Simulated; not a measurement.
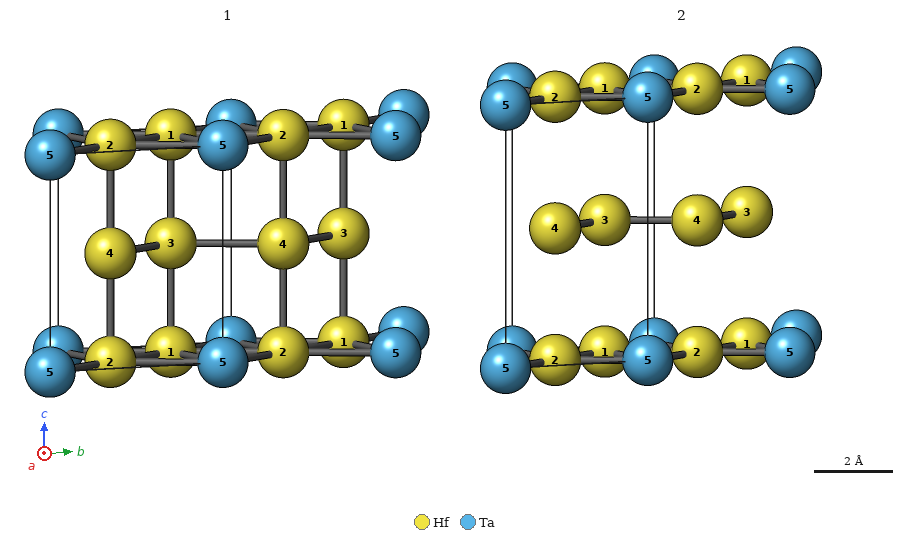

Two geometries of a crystal of Hf4Ta (a generated structure, set up in P6/mmm) (coarse preliminary run), drawn at one scale. One is the start of a relaxation, the other its converged end. A ball-and-stick model of the cell of the calculation, repeated 1 × 2 × 1 with one cell outlined, seen from a free direction.

Computed with DFT PBE, scalar-relativistic, plane waves, PAW. Settings: plane-wave cutoff 420 eV; k-point mesh 6 × 6 × 4; occupations gaussian; smearing width 0.1 eV; no spin polarisation; cell and atoms relaxed; force threshold 0.04 eV/Å; at most 70 steps.

Q: Which geometry has the lower energy?

A: Structure 1 is the relaxed one. Over 6 accepted moves (8 points after the start) the energy falls by 11.556 eV per cell of the calculation. All forces vanish by symmetry, so only the cell relaxes. The pressure goes from 53.25 to 0.20 GPa. At 2 points the geometry stayed and the basis and grid were re-selected for the new cell (energy shift of 0.130 eV per cell of the calculation at most each time). The atoms keep their places relative to the cell (all moves are under 0.005 Å). Cell: a = b 4.140 → 5.033 Å (+21.6 %), c 6.834 → 5.636 Å (−17.5 %). Volume +21.9 %. Among the contacts that change: Hf1–Hf3 3.417 → 2.818 Å, Hf1–Ta5 2.390 → 2.906 Å, Hf1–Hf2 2.390 → 2.906 Å. New bonds form: Hf1–Hf3 (3.42 → 2.82 Å), Hf2–Hf4 (3.42 → 2.82 Å). The space group stays P6/mmm (No. 191). The run took 3.6 min on 1 thread of Intel(R) Xeon(R) Platinum 8259CL CPU @ 2.50GHz (Skylake/Cascade Lake) (shared host), peak memory 0.56 GiB.
